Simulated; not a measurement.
# Geometry relaxation of C4H11Ge

C4H11Ge, multiplicity 2, computed with PBE0/def2-SVP, UKS.

Figures and captions count atoms from 1; the log counts them from 0 in places.

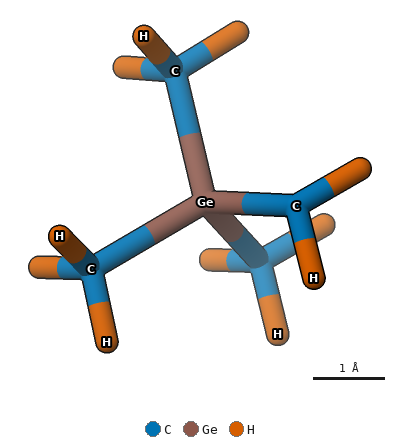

Figure 1. The structure as given in the input (stick view, seen at a tilt). Sticks mark near contacts. Bond lengths as drawn: C–Ge 1.96 Å and C–H 1.09 Å.

## Summary

| quantity | value |
| --- | --- |
| outcome | converged |
| total energy | −2235.170316 hartree |
| basis functions | 143 |
| largest force | 0.003 eV/Å |
| ⟨S²⟩ | 0.755 |
| SCF solution under orbital rotations | stable |
| dipole moment | 0.15 D |
| hardware | 1 thread of AMD EPYC (Zen 5), 32 GiB of memory available, shared host |
| wall time | 44 s |
| peak memory | 0.57 GiB |

## Input
```yaml
crystal:
  periodic: [false, false, false]
  atoms:
    - {symbol: C, position_ang: [-0.367480, 0.718160, -1.784830]}
    - {symbol: Ge, position_ang: [-0.000050, 0.000060, 0.000040]}
    - {symbol: C, position_ang: [1.899890, 0.229070, 0.417460]}
    - {symbol: C, position_ang: [-0.452680, -1.905120, 0.043200]}
    - {symbol: C, position_ang: [-1.079730, 0.957890, 1.324170]}
    - {symbol: H, position_ang: [-0.121990, 1.781080, -1.830470]}
    - {symbol: H, position_ang: [0.225690, 0.197440, -2.539250]}
    - {symbol: H, position_ang: [-1.422960, 0.599720, -2.037950]}
    - {symbol: H, position_ang: [2.126410, -0.165000, 1.410210]}
    - {symbol: H, position_ang: [2.520450, -0.298470, -0.309700]}
    - {symbol: H, position_ang: [-0.254160, -2.325970, 1.030950]}
    - {symbol: H, position_ang: [0.138530, -2.458280, -0.689380]}
    - {symbol: H, position_ang: [-1.509500, -2.055290, -0.186490]}
    - {symbol: H, position_ang: [-2.144060, 0.843090, 1.109260]}
    - {symbol: H, position_ang: [-0.889920, 0.572200, 2.327840]}
    - {symbol: H, position_ang: [-0.842310, 2.023590, 1.316720]}
basis:
  gaussian:
    orbitals: def2-SVP
magnetization:
  spin_polarized: true
  initial_magnetization: 1
hamiltonian:
  xc: pbe0
relax: {}
```

Run as:
```bash
dft run run.yaml --threads 1 --pin off --max-ram 3480MiB --events-out events.jsonl --progress --plain --runs-dir runs
```

## What the program printed
```
The last accepted step is kept in runs//last_step.txt (removed where the run ends without a failure and the disk answers)
Functional definition: PBE0
  name "PBE0"
  parameter a = 0.25
  parameter kappa = 0.804
  parameter beta = 0.06672455060314922
  exchange = (1 - a)*pbe_x(kappa = kappa, mu = beta*pi^2/3) + a*exact_x
  correlation = pbe_c(beta = beta)
1588 factors; integrals over basis functions are off by at most 3.6e-4 eV
mean field evaluation 1: about -60810.0146 eV, gradient 5.0e1 eV
mean field evaluation 2: about -60808.5378 eV, gradient 5.2e1 eV
mean field evaluation 4: about -60821.7510 eV, gradient 1.3e0 eV
mean field evaluation 8: about -60821.7698 eV, gradient 4.5e-2 eV
mean field evaluation 16: about -60821.7698 eV, gradient 7.3e-5 eV
mean field -60821.76984826 eV, -2235.1588154472 hartree, gradient 3.9e-5 eV, S^2 0.753868; 0 other end points of the search recorded, 0 dependent functions left out
the calculation of the forces begins
reference -60821.76987955 eV, -2235.1588165972 hartree; 34, 33 occupied and 109, 110 virtual orbitals, 1588 factors
relax step   1: F+E_penalty+E_count = -60821.76984826 eV  Δ(F+E_penalty+E_count) = +0.000e0 eV  max|allowed force component| = 1.422e0 eV/Å  Δτ_max = 0.0000 Å  (30 SCF iters, accepted)
these checks for a lower state are left out or cut short: starts, cluster_reference, orbital_swaps, neighbouring_geometries, increment
1588 factors; integrals over basis functions are off by at most 5.0e-4 eV
mean field -60821.92911581 eV, -2235.1646684219 hartree, gradient 1.1e-5 eV, S^2 0.755089; 0 other end points of the search recorded, 0 dependent functions left out
the calculation of the forces begins
reference -60821.92914779 eV, -2235.1646695971 hartree; 34, 33 occupied and 109, 110 virtual orbitals, 1588 factors
relax step   2: F+E_penalty+E_count = -60821.92911581 eV  Δ(F+E_penalty+E_count) = -1.593e-1 eV  max|allowed force component| = 1.727e0 eV/Å  Δτ_max = 0.1935 Å  (31 SCF iters, accepted)
these checks for a lower state are left out or cut short: starts, cluster_reference, orbital_swaps, neighbouring_geometries, increment
1588 factors; integrals over basis functions are off by at most 4.8e-4 eV
mean field evaluation 32: about -60821.9858 eV, gradient 1.4e-5 eV
mean field -60821.98579730 eV, -2235.1667514282 hartree, gradient 1.4e-5 eV, S^2 0.754737; 0 other end points of the search recorded, 0 dependent functions left out
the calculation of the forces begins
reference -60821.98582933 eV, -2235.1667526052 hartree; 34, 33 occupied and 109, 110 virtual orbitals, 1588 factors
relax step   3: F+E_penalty+E_count = -60821.98579730 eV  Δ(F+E_penalty+E_count) = -5.668e-2 eV  max|allowed force component| = 1.668e0 eV/Å  Δτ_max = 0.1340 Å  (32 SCF iters, accepted)
these checks for a lower state are left out or cut short: starts, cluster_reference, orbital_swaps, neighbouring_geometries, increment
1588 factors; integrals over basis functions are off by at most 5.3e-4 eV
mean field -60822.06504595 eV, -2235.1696637623 hartree, gradient 1.2e-5 eV, S^2 0.754750; 0 other end points of the search recorded, 0 dependent functions left out
the calculation of the forces begins
reference -60822.06507805 eV, -2235.1696649419 hartree; 34, 33 occupied and 109, 110 virtual orbitals, 1588 factors
relax step   4: F+E_penalty+E_count = -60822.06504595 eV  Δ(F+E_penalty+E_count) = -7.925e-2 eV  max|allowed force component| = 7.023e-1 eV/Å  Δτ_max = 0.1125 Å  (32 SCF iters, accepted)
these checks for a lower state are left out or cut short: starts, cluster_reference, orbital_swaps, neighbouring_geometries, increment
1588 factors; integrals over basis functions are off by at most 4.8e-4 eV
mean field -60822.08188584 eV, -2235.1702826168 hartree, gradient 1.1e-5 eV, S^2 0.754657; 0 other end points of the search recorded, 0 dependent functions left out
the calculation of the forces begins
reference -60822.08191797 eV, -2235.1702837975 hartree; 34, 33 occupied and 109, 110 virtual orbitals, 1588 factors
relax step   5: F+E_penalty+E_count = -60822.08188584 eV  Δ(F+E_penalty+E_count) = -1.684e-2 eV  max|allowed force component| = 1.288e-1 eV/Å  Δτ_max = 0.0567 Å  (31 SCF iters, accepted)
these checks for a lower state are left out or cut short: starts, cluster_reference, orbital_swaps, neighbouring_geometries, increment
1588 factors; integrals over basis functions are off by at most 4.9e-4 eV
mean field -60822.08258982 eV, -2235.1703084875 hartree, gradient 1.4e-5 eV, S^2 0.754670; 0 other end points of the search recorded, 0 dependent functions left out
the calculation of the forces begins
reference -60822.08262195 eV, -2235.1703096682 hartree; 34, 33 occupied and 109, 110 virtual orbitals, 1588 factors
relax step   6: F+E_penalty+E_count = -60822.08258982 eV  Δ(F+E_penalty+E_count) = -7.040e-4 eV  max|allowed force component| = 2.791e-2 eV/Å  Δτ_max = 0.0112 Å  (27 SCF iters, accepted)
these checks for a lower state are left out or cut short: starts, cluster_reference, orbital_swaps, neighbouring_geometries, increment
1588 factors; integrals over basis functions are off by at most 4.9e-4 eV
mean field -60822.08276153 eV, -2235.1703147979 hartree, gradient 1.1e-5 eV, S^2 0.754667; 0 other end points of the search recorded, 0 dependent functions left out
the calculation of the forces begins
reference -60822.08279367 eV, -2235.1703159789 hartree; 34, 33 occupied and 109, 110 virtual orbitals, 1588 factors
relax step   7: F+E_penalty+E_count = -60822.08276153 eV  Δ(F+E_penalty+E_count) = -1.717e-4 eV  max|allowed force component| = 2.383e-3 eV/Å  Δτ_max = 0.0077 Å  (26 SCF iters, accepted)
1588 factors; integrals over basis functions are off by at most 4.9e-4 eV
mean field evaluation 64: about -60822.0638 eV, gradient 1.2e0 eV
```

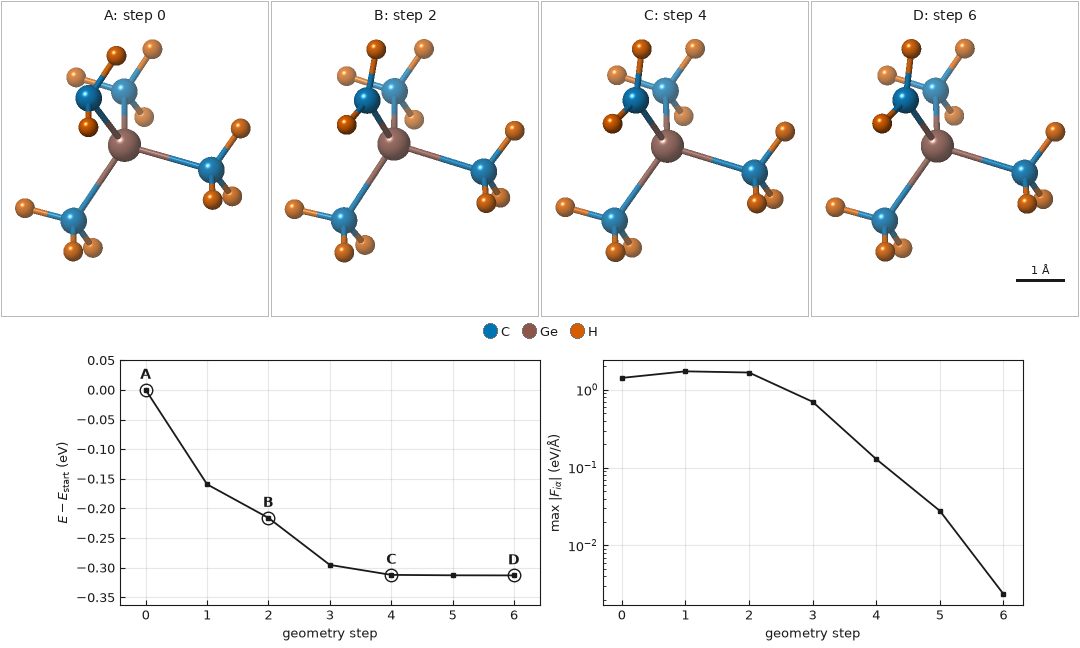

Figure 2. Frames of the relaxation (ball-and-stick view, seen at a tilt) above the curves, on which the letters mark them (the first geometry is step 0 here and step 1 in the log).

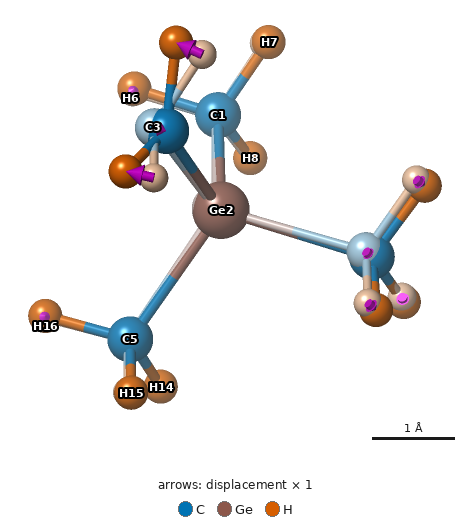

Figure 3. Start (faint) and end (solid) with the displacements as pink arrows, at true length (ball-and-stick view, seen at a tilt). The two geometries are laid on each other by the best rigid fit. The largest moves after the best rigid fit, 0.36 Å, are those of H9 and H10. By element the largest moves are H 0.36 Å, C 0.16 Å, Ge 0.06 Å. Among the contacts that change: Ge2–C3 1.959 → 1.932 Å, C1–H6 1.092 → 1.100 Å. Among the angles that change: Ge2–C3–H9 110.7° → 122.5°, H9–C3–H10 108.3° → 114.9°. Over 6 geometry steps the energy falls by 0.313 eV. Largest force component: 1.4 eV/Å at the start, 0.0024 eV/Å at the end. (Atoms are counted from 1 in the order of the input.)

```
mean field -60822.08276153 eV, -2235.1703147979 hartree, gradient 1.1e-5 eV, S^2 0.754667; 1 other end points of the search recorded, 0 dependent functions left out
the calculation of the forces begins
reference -60822.08279367 eV, -2235.1703159789 hartree; 34, 33 occupied and 109, 110 virtual orbitals, 1588 factors
Total energy: -60822.08279367 eV, -2235.1703159789 hartree
Atom 0 at    -0.331795     0.678313    -1.782900 Å, force    -0.000947     0.000605    -0.000419 eV/Å
Atom 1 at    -0.013514    -0.062514     0.001768 Å, force     0.002383     0.000841     0.000471 eV/Å
Atom 2 at     1.867186     0.074922     0.421979 Å, force    -0.001095     0.000186    -0.000249 eV/Å
Atom 3 at    -0.563945    -1.946977     0.020925 Å, force     0.000335    -0.001331     0.000183 eV/Å
Atom 4 at    -1.048005     0.919330     1.343770 Å, force    -0.001013     0.000628    -0.000129 eV/Å
Atom 5 at    -0.045178     1.739775    -1.822472 Å, force     0.000335     0.000137    -0.000271 eV/Å
Atom 6 at     0.254976     0.134486    -2.538725 Å, force     0.000462     0.001120    -0.000119 eV/Å
Atom 7 at    -1.396022     0.597184    -2.051664 Å, force     0.000790    -0.000900    -0.000309 eV/Å
Atom 8 at     2.236269     0.166895     1.449792 Å, force     0.000497     0.000544     0.000641 eV/Å
Atom 9 at     2.647649     0.027911    -0.345972 Å, force     0.000758     0.000462    -0.000445 eV/Å
Atom 10 at    -0.390632    -2.392232     1.011945 Å, force    -0.001627    -0.000268     0.000139 eV/Å
Atom 11 at     0.006217    -2.525758    -0.720923 Å, force    -0.001410    -0.000347    -0.000785 eV/Å
Atom 12 at    -1.635086    -2.035403    -0.217567 Å, force    -0.000608    -0.002180     0.000022 eV/Å
Atom 13 at    -2.125748     0.842863     1.133964 Å, force     0.000546    -0.000827     0.000753 eV/Å
Atom 14 at    -0.864816     0.511197     2.349349 Å, force     0.000405     0.001148     0.000153 eV/Å
Atom 15 at    -0.771427     1.984177     1.348510 Å, force     0.000190     0.000182     0.000365 eV/Å
Dipole moment:    -0.030524    -0.006006    -0.006526 e Å
```

## Trajectory as extended XYZ (Å, eV, eV/Å), 7 frames, from step=1 to step=7
```
16
Properties=species:S:1:pos:R:3:forces:R:3 step=1 energy=-60821.76985
C    -0.3675    0.7182   -1.7848    0.0272  -0.1487   0.2672
Ge   -0.0001    0.0001    0.0000    0.0210   0.7846  -0.0566
C     1.8999    0.2291    0.4175   -1.0072  -1.4223  -0.1198
C    -0.4527   -1.9051    0.0432    0.2352   0.1446   0.0427
C    -1.0797    0.9579    1.3242    0.1352  -0.1852  -0.2043
H    -0.1220    1.7811   -1.8305    0.0756   0.2759   0.0088
H     0.2257    0.1974   -2.5393    0.1629  -0.1392  -0.2177
H    -1.4230    0.5997   -2.0379   -0.2942  -0.0379  -0.0827
H     2.1264   -0.1650    1.4102    0.3644   0.4513   0.4832
H     2.5204   -0.2985   -0.3097    0.5523   0.3876  -0.3384
H    -0.2542   -2.3260    1.0310    0.0490  -0.1246   0.2643
H     0.1385   -2.4583   -0.6894    0.1542  -0.1597  -0.1959
H    -1.5095   -2.0553   -0.1865   -0.3028   0.0354  -0.0718
H    -2.1441    0.8431    1.1093   -0.3016  -0.0353  -0.0484
H    -0.8899    0.5722    2.3278    0.0476  -0.1006   0.2847
H    -0.8423    2.0236    1.3167    0.0813   0.2741  -0.0152
16
Properties=species:S:1:pos:R:3:forces:R:3 step=2 energy=-60821.92912
C    -0.3867    0.7162   -1.7996    0.0996   0.0103   0.1114
Ge   -0.0471   -0.0026   -0.0106    0.5001  -0.1584   0.1272
C     1.8563    0.0607    0.4206    1.7272  -0.6430   0.4447
C    -0.4743   -1.9156    0.0391   -0.2478   0.0631  -0.0617
C    -1.1034    0.9575    1.3292    0.1379  -0.0028  -0.0577
H    -0.1184    1.7808   -1.8341   -0.0010   0.0671  -0.0287
H     0.2119    0.1871   -2.5533    0.0331  -0.0393  -0.0330
H    -1.4472    0.6166   -2.0673   -0.0707  -0.0146   0.0051
H     2.2764   -0.0666    1.4827   -0.8134   0.3275  -1.2691
H     2.6902   -0.2066   -0.3236   -1.2714   0.4825   0.7294
H    -0.2802   -2.3411    1.0326    0.0226   0.0130   0.0623
H     0.1154   -2.4744   -0.6998    0.0477   0.0043  -0.0475
H    -1.5395   -2.0485   -0.1940   -0.1053  -0.1298  -0.0142
H    -2.1780    0.8632    1.1223   -0.0620  -0.0174  -0.0329
H    -0.9087    0.5636    2.3359    0.0144  -0.0330   0.0493
H    -0.8406    2.0239    1.3215   -0.0110   0.0705   0.0153
16
Properties=species:S:1:pos:R:3:forces:R:3 step=3 energy=-60821.98580
C    -0.3441    0.7035   -1.7780    0.1291   0.0072   0.1776
Ge    0.0539   -0.0050    0.0128   -1.6607  -0.7199  -0.3250
C     1.8648    0.0383    0.4243    1.6684   0.1032   0.3742
C    -0.5161   -1.9417    0.0315    0.1503   0.7353  -0.0222
C    -1.0561    0.9432    1.3304    0.1932  -0.0144  -0.1031
H    -0.1072    1.7760   -1.8559    0.0002  -0.0307   0.0320
H     0.2212    0.1679   -2.5549   -0.0267  -0.0215  -0.0049
H    -1.4187    0.5724   -1.9653   -0.0478  -0.0017  -0.0987
H     2.2309    0.0583    1.4668   -0.0411   0.0095  -0.3304
H     2.6465   -0.0822   -0.3476   -0.1797   0.0564   0.2747
H    -0.3547   -2.3863    1.0248    0.0089   0.0104  -0.0189
H     0.0437   -2.5204   -0.7182    0.0003   0.0133   0.0192
H    -1.5866   -1.9833   -0.2100   -0.0945  -0.1019  -0.0138
H    -2.1096    0.8055    1.0506   -0.0859   0.0112   0.0675
H    -0.9015    0.5452    2.3442   -0.0269  -0.0214  -0.0041
H    -0.8403    2.0228    1.3464    0.0130  -0.0351  -0.0239
16
Properties=species:S:1:pos:R:3:forces:R:3 step=4 energy=-60822.06505
C    -0.3423    0.6795   -1.7777    0.0351   0.0919   0.0159
Ge   -0.0005   -0.0573    0.0044   -0.1876  -0.1475  -0.0315
C     1.8771    0.0181    0.4287    0.7023   0.3099   0.1367
C    -0.5601   -1.9383    0.0212   -0.0436   0.0375  -0.0129
C    -1.0552    0.9194    1.3344    0.0415   0.0897  -0.0124
H    -0.0570    1.7427   -1.8210   -0.0228  -0.0383  -0.0148
H     0.2335    0.1384   -2.5428   -0.0015  -0.0149  -0.0176
H    -1.4134    0.5972   -2.0253    0.0650  -0.0029   0.0151
H     2.2651    0.1651    1.4586   -0.2467  -0.1173  -0.3928
H     2.6773    0.0257   -0.3410   -0.3963  -0.0667   0.2599
H    -0.3832   -2.3766    1.0139    0.0014  -0.0450   0.0045
H     0.0137   -2.5102   -0.7222    0.0017  -0.0451   0.0032
H    -1.6317   -2.0296   -0.2168    0.0243   0.0005   0.0055
H    -2.1299    0.8389    1.1027    0.0650  -0.0029   0.0152
H    -0.8862    0.5147    2.3430   -0.0094  -0.0122   0.0172
H    -0.7811    1.9864    1.3419   -0.0283  -0.0365   0.0089
16
Properties=species:S:1:pos:R:3:forces:R:3 step=5 energy=-60822.08189
C    -0.3329    0.6826   -1.7827   -0.0402  -0.0307  -0.0051
Ge   -0.0202   -0.0634    0.0003    0.1288   0.0670   0.0243
C     1.8624    0.0723    0.4211   -0.0402  -0.0112  -0.0082
C    -0.5574   -1.9482    0.0225   -0.0412  -0.0473  -0.0058
C    -1.0488    0.9235    1.3425   -0.0395  -0.0310  -0.0084
H    -0.0393    1.7417   -1.8239    0.0089   0.0041   0.0076
H     0.2431    0.1332   -2.5431    0.0004   0.0070   0.0122
H    -1.3998    0.6097   -2.0428   -0.0028   0.0063  -0.0211
H     2.2331    0.1574    1.4479    0.0027   0.0081   0.0388
H     2.6436    0.0186   -0.3443    0.0196   0.0024  -0.0346
H    -0.3783   -2.3912    1.0135   -0.0073   0.0076   0.0076
H     0.0179   -2.5245   -0.7173   -0.0030   0.0061  -0.0110
H    -1.6281   -2.0480   -0.2149    0.0079  -0.0061   0.0023
H    -2.1250    0.8539    1.1225   -0.0115   0.0093   0.0167
H    -0.8776    0.5101    2.3483    0.0059   0.0051  -0.0117
H    -0.7666    1.9865    1.3521    0.0114   0.0033  -0.0035
16
Properties=species:S:1:pos:R:3:forces:R:3 step=6 energy=-60822.08259
C    -0.3340    0.6785   -1.7818    0.0279   0.0160  -0.0007
Ge   -0.0114   -0.0613    0.0022   -0.0245  -0.0114  -0.0047
C     1.8695    0.0724    0.4227    0.0049   0.0066   0.0005
C    -0.5627   -1.9453    0.0211    0.0204  -0.0067   0.0052
C    -1.0495    0.9192    1.3418    0.0254   0.0169   0.0103
H    -0.0440    1.7392   -1.8225   -0.0030  -0.0061  -0.0054
H     0.2477    0.1326   -2.5401    0.0016   0.0024   0.0009
H    -1.3992    0.6007   -2.0459   -0.0144  -0.0023  -0.0008
H     2.2390    0.1637    1.4506   -0.0046  -0.0004  -0.0042
H     2.6504    0.0247   -0.3450   -0.0060   0.0001   0.0019
H    -0.3876   -2.3882    1.0130   -0.0002  -0.0100  -0.0078
H     0.0095   -2.5218   -0.7211   -0.0039  -0.0088   0.0084
H    -1.6333   -2.0383   -0.2169   -0.0067   0.0093  -0.0023
H    -2.1260    0.8454    1.1270   -0.0135  -0.0026  -0.0051
H    -0.8720    0.5092    2.3477    0.0019   0.0024  -0.0005
H    -0.7704    1.9836    1.3492   -0.0053  -0.0053   0.0044
16
Properties=species:S:1:pos:R:3:forces:R:3 step=7 energy=-60822.08276
C    -0.3318    0.6783   -1.7829   -0.0009   0.0006  -0.0004
Ge   -0.0135   -0.0625    0.0018    0.0024   0.0008   0.0005
C     1.8672    0.0749    0.4220   -0.0011   0.0002  -0.0002
C    -0.5639   -1.9470    0.0209    0.0003  -0.0013   0.0002
C    -1.0480    0.9193    1.3438   -0.0010   0.0006  -0.0001
H    -0.0452    1.7398   -1.8225    0.0003   0.0001  -0.0003
H     0.2550    0.1345   -2.5387    0.0005   0.0011  -0.0001
H    -1.3960    0.5972   -2.0517    0.0008  -0.0009  -0.0003
H     2.2363    0.1669    1.4498    0.0005   0.0005   0.0006
H     2.6476    0.0279   -0.3460    0.0008   0.0005  -0.0004
H    -0.3906   -2.3922    1.0119   -0.0016  -0.0003   0.0001
H     0.0062   -2.5258   -0.7209   -0.0014  -0.0003  -0.0008
H    -1.6351   -2.0354   -0.2176   -0.0006  -0.0022   0.0000
H    -2.1257    0.8429    1.1340    0.0005  -0.0008   0.0008
H    -0.8648    0.5112    2.3493    0.0004   0.0011   0.0002
H    -0.7714    1.9842    1.3485    0.0002   0.0002   0.0004
```

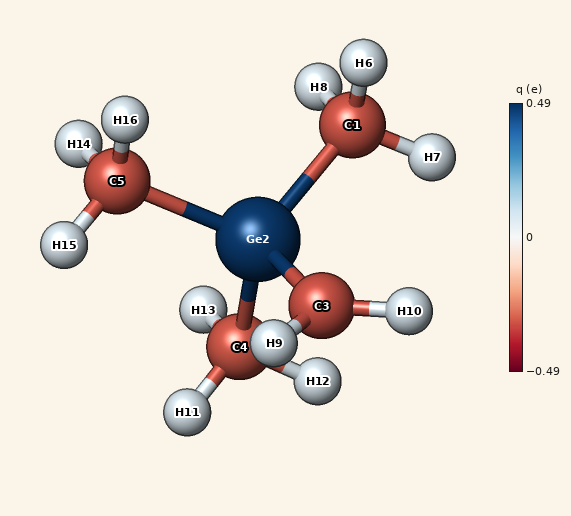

Figure 4. Mulliken charges, as the colour of each atom (ball-and-stick view, seen at a tilt; atoms are numbered from 1 in the order of the input). By element: C −0.31 to −0.30, Ge +0.47 and H +0.06 to +0.07 e.
